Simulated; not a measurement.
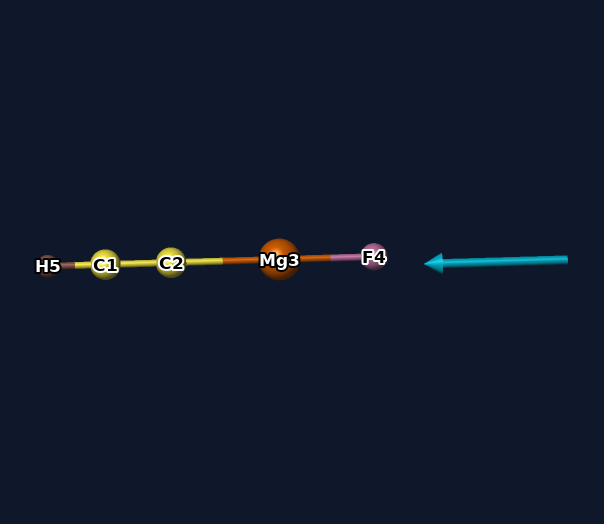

The arrow beside the molecule shows the direction of the dipole moment, from the negative to the positive end (its length means nothing). The computed structure is the end point of a PBE0-D4/def2-TZVP optimisation. No frequency run is at hand to confirm it as a minimum. Properties computed with RKS PBE0-D4/def2-TZVP.

Q: How large is the dipole moment?

A: 1.68 D; it points from the side of F4 to the side of H5 (the outermost atoms at the two ends).

Timing: the PBE0-D4/def2-TZVP run behind this (5 atoms in its input) needed 4.7 s of wall time on 2 threads of Intel Xeon 6975P-C. The host was shared with other jobs. The program was a development build.
